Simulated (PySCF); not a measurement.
# One shape, several levels: C3H3F (SMILES C=C[C]F)

Wanted: a comparison of 3 runs (UMP2/ccECP-cc-pVDZ, UMP2/ccECP-aug-cc-pVDZ, UMP2/ccECP-cc-pVTZ) of C3H3F. The job is set up through a Python script.

Program for the calculation: PySCF 2.14.0.

## 1. The molecule

C3H3F has 7 atoms, charge 0, and is taken as a triplet. SMILES: `C=C[C]F`. The shape is that of a GFN2-xTB optimisation.

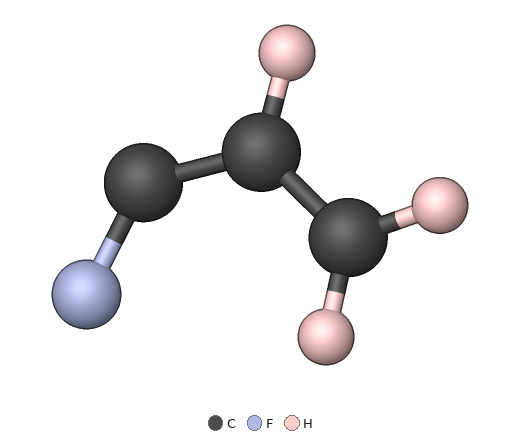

The structure, seen from a chosen angle (carbon dark grey, fluorine light blue, hydrogen pink).

## 2. The energy at UMP2/ccECP-cc-pVDZ (core potential) (run 1)

input.py reads:

```python
from pyscf import gto, mp

mol = gto.M(
    atom=[
    ('C', (-0.055490, 0.877360, -0.361910)),
    ('C', (0.214470, -0.103660, 0.571450)),
    ('C', (0.010420, -1.429420, 0.386220)),
    ('F', (-0.467430, -2.066430, -0.667960)),
    ('H', (-0.459790, 0.631190, -1.326290)),
    ('H', (0.137690, 1.908930, -0.133130)),
    ('H', (0.620120, 0.182030, 1.531620)),
],
    spin=2,
    max_memory=1860,
    ecp={'C': 'ccecp', 'F': 'ccecp', 'H': 'ccecp'},
    verbose=3,
    charge=0,
    basis='ccecp-cc-pvdz',
)

calc0 = mol.UHF()
calc0.conv_tol = 1e-10
calc0.kernel()
if not calc0.converged:
    calc0 = calc0.newton().run(calc0.mo_coeff, calc0.mo_occ)

pt = mp.MP2(calc0).run()
etot = pt.e_tot
print(f'total energy: {etot:.8f} hartree')
```

Started as:

```
OMP_NUM_THREADS=1 python input.py
```

What it wrote:

```text
WARN: HOMO -0.114720729425072 >= LUMO -0.174634229915158

converged SCF energy = -42.1566072625528  <S^2> = 2.215318  2S+1 = 3.1402662
E(UMP2) = -42.6481792920862  E_corr = -0.491572029533417
E(SCS-UMP2) = -42.6359796176001  E_corr = -0.479372355047307
total energy: -42.64817929 hartree
```

Run time: 2.7 s. Hardware: 1 thread of AMD EPYC 9R45 (Zen 5), shared host; peak memory 0.16 GiB.

## 3. A single-point energy at UMP2/ccECP-aug-cc-pVDZ (core potential) (run 2)

run.py reads:

```python
# C=C[C]F
from pyscf import gto, mp

molecule = gto.M(
    atom=[
    ('C', (-0.055490, 0.877360, -0.361910)),
    ('C', (0.214470, -0.103660, 0.571450)),
    ('C', (0.010420, -1.429420, 0.386220)),
    ('F', (-0.467430, -2.066430, -0.667960)),
    ('H', (-0.459790, 0.631190, -1.326290)),
    ('H', (0.137690, 1.908930, -0.133130)),
    ('H', (0.620120, 0.182030, 1.531620)),
],
    charge=0,
    max_memory=1860,
    basis='ccecp-aug-cc-pvdz',
    ecp={'C': 'ccecp', 'F': 'ccecp', 'H': 'ccecp'},
    verbose=4,
    spin=2,
)

hf = molecule.UHF()
hf.conv_tol = 1e-10
hf.kernel()
if not hf.converged:
    hf = hf.newton().run(hf.mo_coeff, hf.mo_occ)

pt = mp.MP2(hf).run()
energy = pt.e_tot
print('Final energy', energy)
```

Started as:

```
OMP_NUM_THREADS=1 python run.py
```

What it wrote:

```text
PySCF version 2.14.0

[... 42 lines left out ...]
WARN: HOMO -0.11695583661631 >= LUMO -0.176587365856454
[... 62 lines left out ...]
converged SCF energy = -42.1735602198516  <S^2> = 2.2146815  2S+1 = 3.1398608
[... 1 line left out ...]
******** <class 'pyscf.mp.ump2.UMP2'> ********
nocc = (np.int64(12), np.int64(10)), nmo = (115, 115)
E(UMP2) = -42.7021634446532  E_corr = -0.528603224801647
E(SCS-UMP2) = -42.6889120308115  E_corr = -0.515351810959889
E_corr(same-spin) = -0.137275452463947
E_corr(oppo-spin) = -0.3913277723377
Final energy -42.702163444653245
```

It took 7.2 s on 1 thread of AMD EPYC 9R45 (Zen 5), shared host; peak memory 0.37 GiB.

## 4. A single-point energy at UMP2/ccECP-cc-pVTZ (core potential) (run 3)

input.py reads:

```python
# C=C[C]F
from pyscf import gto, scf, mp

mol = gto.M(
    atom=[
    ('C', (-0.055490, 0.877360, -0.361910)),
    ('C', (0.214470, -0.103660, 0.571450)),
    ('C', (0.010420, -1.429420, 0.386220)),
    ('F', (-0.467430, -2.066430, -0.667960)),
    ('H', (-0.459790, 0.631190, -1.326290)),
    ('H', (0.137690, 1.908930, -0.133130)),
    ('H', (0.620120, 0.182030, 1.531620)),
],
    verbose=3,
    max_memory=1860,
    ecp='ccecp',
    spin=2,
    basis='ccecp-cc-pvtz',
    charge=0,
)

mf = scf.UHF(mol)
mf.conv_tol = 1e-10
mf.kernel()
if not mf.converged:
    mf = mf.newton().run(mf.mo_coeff, mf.mo_occ)

pt = mp.MP2(mf).run()
etot = pt.e_tot
print('Final energy', etot)
```

Started as:

```
OMP_NUM_THREADS=1 python input.py
```

What it wrote:

```text
WARN: HOMO -0.116406365201438 >= LUMO -0.176251844171853

converged SCF energy = -42.1897524027961  <S^2> = 2.2163129  2S+1 = 3.1408998
E(UMP2) = -42.8426643232611  E_corr = -0.652911920465009
E(SCS-UMP2) = -42.8330561953526  E_corr = -0.643303792556502
Final energy -42.842664323261126
```

Wall time 58 s (1 thread of AMD EPYC 9R45 (Zen 5), shared host); peak memory 1.3 GiB.

## 5. All runs side by side

```csv
run,level,energy (Eh),dipole moment (D) of the reference,HOMO energy (eV),LUMO energy (eV),wall time
1,UMP2/ccECP-cc-pVDZ (core potential),-42.648179,1.67,-9.63,3.28,2.7 s
2,UMP2/ccECP-aug-cc-pVDZ (core potential),-42.702163,1.57,-9.61,1.38,7.2 s
3,UMP2/ccECP-cc-pVTZ (core potential),-42.842664,1.56,-9.62,2.95,58 s
```

## 6. What came out

```
                                                         quantity         value
                                              run 3: total energy  -42.84266 Eh
                      run 3: dipole moment (Hartree–Fock density)        1.56 D
run 3: HOMO energy (Hartree–Fock orbitals) (highest over α and β)      -9.62 eV
 run 3: LUMO energy (Hartree–Fock orbitals) (lowest over α and β)       2.95 eV
                                        run 3: correlation energy    -652.9 mEh
                         run 3: ⟨S²⟩ of the reference determinant         2.216
```

What this shows: Spin contamination of the reference: run 3 ⟨S²⟩ = 2.22, run 1 ⟨S²⟩ = 2.22, run 2 ⟨S²⟩ = 2.21. All runs together took 68 s, the longest 58 s.
